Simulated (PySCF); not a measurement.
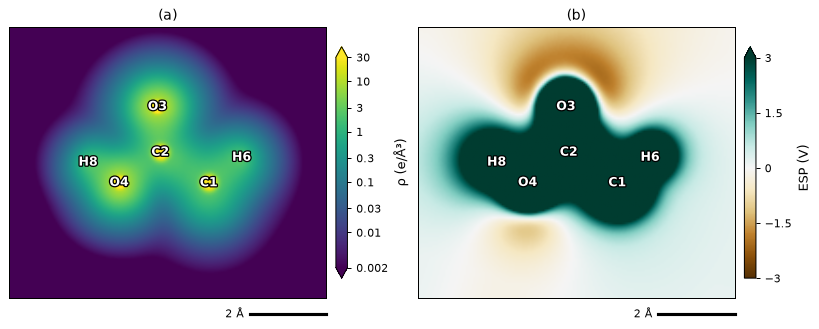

*C₂H₄O₂ (acetic acid). (a) electron density; (b) molecular electrostatic potential on the plane of atoms O3, C2 and O4.*

Geometry: GFN2-xTB.

All numbers below come from PySCF, PBE0/def2-SVPD, SCF density, gas phase.

| atom | x (Å) | y (Å) | z (Å) |
| --- | --- | --- | --- |
| C | -0.9576 | -0.0578 | -0.1182 |
| C | 0.4865 | 0.3279 | 0.0211 |
| O | 0.9289 | 1.4414 | -0.0488 |
| O | 1.2647 | -0.7418 | 0.2420 |
| H | -1.2834 | -0.5573 | 0.7910 |
| H | -1.5602 | 0.8270 | -0.2965 |
| H | -1.0626 | -0.7563 | -0.9447 |
| H | 2.1927 | -0.4737 | 0.3295 |

Describe what can be read from this map.

- The plane passes through C, O and H nuclei.
- C–O (1.20 Å): ρ is about 3.4 e/Å³ halfway.
- C–C (1.50 Å): the density is about 1.8 e/Å³ at the midpoint.
- O–H (0.97 Å): the density is about 3.7 e/Å³ at the midpoint.
- C–O (1.34 Å): the density is about 2.5 e/Å³ at the midpoint.
- C–H (1.09 Å): ρ is about 2 e/Å³ halfway.
- Outside the dense part of the molecule the potential is most negative (−2.0 V) near O3.

Timing: the TDDFT PBE0/def2-SVPD run behind this (8 atoms in its input) took 3.5 s of wall time on one thread of AMD EPYC 9R45, with a peak memory of 0.5 GiB. The host was shared with other jobs.
